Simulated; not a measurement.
LiAl32: several calculations on one system

## 1. Relaxation

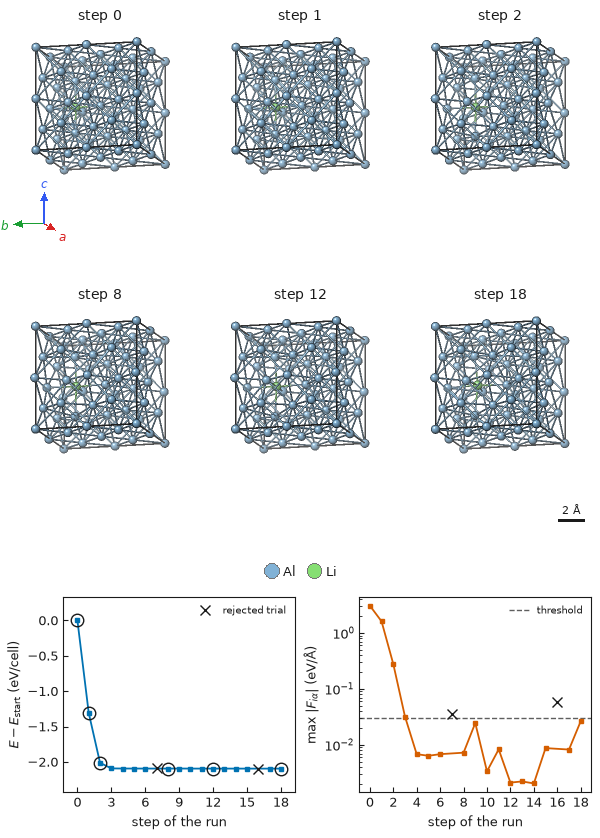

Frames of a relaxation of a defect cell of composition LiAl$_{32}$, marked on the history of the run. A ball-and-stick model of the cell of the calculation (origin shifted), seen from a free direction.

It is an interstitial Li in fcc Al. The run was meant to prepare an end point of a later path (interstitial hop) calculation, from a guessed geometry; whether the relaxed structure still is that end point isn't judged here.

Computed with an electronic-structure code, DFT PBE, scalar-relativistic, plane waves, PAW. Settings: plane-wave cutoff 420 eV; k-point mesh 3 × 3 × 3; occupations gaussian; smearing width 0.05 eV; no spin polarisation; atoms relaxed in a fixed cell; force threshold 0.03 eV/Å; at most 60 steps.

What happens along the run?

An Al atom moves most: 0.49 Å along −b. By element the largest moves are Al 0.49 Å, Li 0.20 Å. The cell stays as it was. Some distances before and after: Al–Al 2.864 → 3.526 Å, Al–Al 2.864 → 3.426 Å, Al–Al 2.864 → 3.398 Å, Al–Al 2.864 → 3.311 Å. Among the angles between lasting bonds that change: Al–Li–Al 177.3° → 166.1°, Al–Li–Al 90.6° → 98.7°, Al–Li–Al 89.4° → 81.6°. Over 16 accepted moves (18 points after the start) the energy falls by 2.095 eV per cell of the calculation. Largest force component: 3.1 eV/Å at the start, 0.026 eV/Å at the end. The line search rejected the trial steps at points 7, 16 of the run, counted from 0. The forces were under the threshold at step 4 (counted from 0), but the run went on from there. From step 0 to 1: Al atoms move most (0.11 Å), energy −1.307 eV per cell of the calculation. From step 1 to 2: Al atoms move most (0.16 Å), energy −0.705 eV per cell of the calculation. From step 2 to 8: an Al atom moves most (0.12 Å), energy −82.0 meV per cell of the calculation. From step 8 to 12: the Li atom moves most (0.04 Å), energy −0.2 meV per cell of the calculation. From step 12 to 18: the Li atom moves most (0.15 Å), energy −0.4 meV per cell of the calculation.

Limits of the set-up: the periodic images lie only 8.1 Å apart, so the values are limited by the cell's size.

## 2. Relaxation

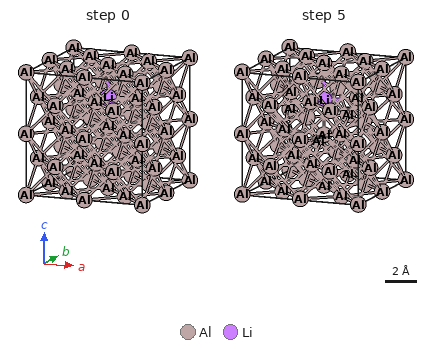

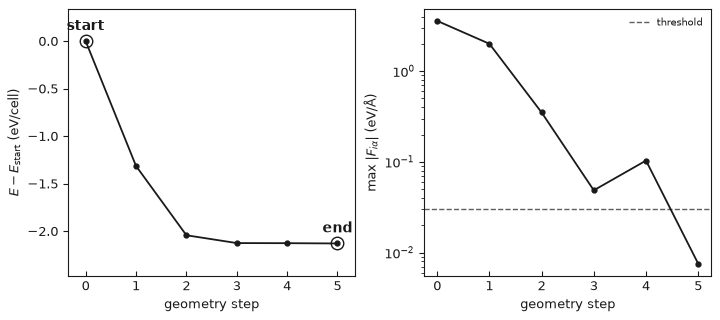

First and last geometry of a relaxation of a defect cell of composition LiAl$_{32}$, with the history of the run. A ball-and-stick model of the cell of the calculation (origin shifted), seen from a free direction.

It is an interstitial Li in fcc Al. The run was meant to prepare an end point of a later path (interstitial hop) calculation, from a guessed geometry; whether the relaxed structure still is that end point isn't judged here.

Computed with DFT PBE, scalar-relativistic, plane waves, PAW. Settings: plane-wave cutoff 420 eV; k-point mesh 3 × 3 × 3; occupations gaussian; smearing width 0.05 eV; no spin polarisation; atoms relaxed in a fixed cell; force threshold 0.03 eV/Å; at most 60 steps.

What do the curves and the structures tell?

Answer. It converged. The energy falls by 2.129 eV per cell of the calculation in 5 geometry steps. The largest force component goes from 3.6 to 0.0075 eV/Å. The largest move is that of an Al atom, 0.54 Å along −c. Largest moves by element: Al 0.54 Å, Li 0.20 Å. The cell doesn't change. Among the contacts that change: Al–Al 2.864 → 3.523 Å, Al–Al 2.864 → 3.296 Å, Al–Li 1.936 → 2.284 Å, Al–Li 2.114 → 2.453 Å. Bond angles that change, for instance: Al–Li–Al 174.9° → 162.6°, Al–Li–Al 87.8° → 81.4°, Al–Li–Al 92.1° → 98.5°.

Limits of the set-up: the periodic images lie only 8.1 Å apart, so the values are limited by the cell's size.

## 3. Path

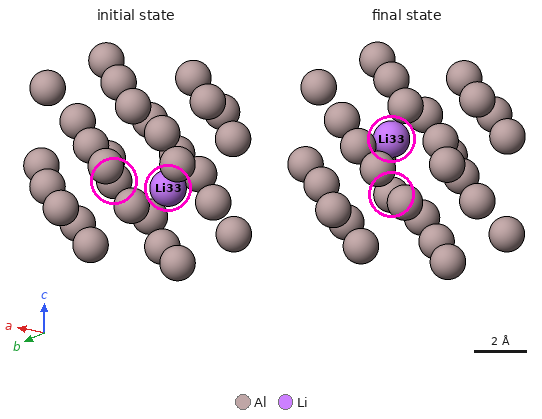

The two relaxed end points of a path for Al with an interstitial Li (33 atoms in the cell). The picture is a spheres-only view of the atoms within 5.0 Å of the middle of the path, seen from a free direction. The atoms that move most are ringed.

The calculation used an electronic-structure code, DFT PBE, scalar-relativistic, plane waves, PAW.

Settings: plane-wave cutoff 420 eV; k-point mesh 3 × 3 × 3; Gaussian smearing 0.05 eV; 3 movable images; climbing image; force threshold 0.05 eV/Å; iteration limit 73; starting path by image-dependent pair potential.

### What barrier does the band find between them, and by what path?

The two ends have nearly the same energy, and the highest point, image 2, lies 0.67 eV above the start. The Li atom travels furthest, 2.70 Å from end to end, roughly along [1 0 1], on a path that bends up to 0.45 Å away from the straight line. At the highest image its nearest neighbour (Al) is 2.18 Å away, against 2.30 Å at the start, and the surrounding atoms stand up to 0.92 Å off the mean of their end positions. The band converged in 20 iterations. The largest component of the band force went from 1.2 to 0.021 eV/Å. The climbing image converged on the top of the path. A check of its curvatures found one unstable direction (−0.78 eV/Å²), as a transition state must have.

Energies of the converged images:

| image | path (Å) | E (eV) |
| --- | --- | --- |
| 0 | 0.00 | 0.000 |
| 1 | 1.37 | 0.109 |
| 2 | 2.74 | 0.666 |
| 3 | 3.73 | 0.298 |
| 4 | 4.72 | -0.002 |

The geometry at the top of the path:

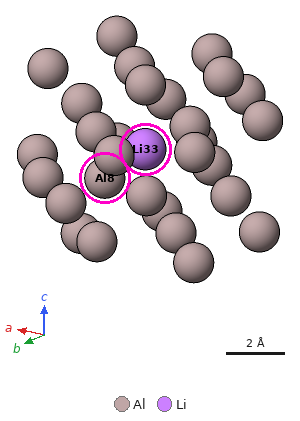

Limits of the set-up: the periodic images lie only 8.1 Å apart, so the values are limited by the cell's size.

The run took 24 min on 4 threads of Intel(R) Xeon(R) Platinum 8259CL CPU @ 2.50GHz (Skylake/Cascade Lake) (shared host), peak memory 3.1 GiB.
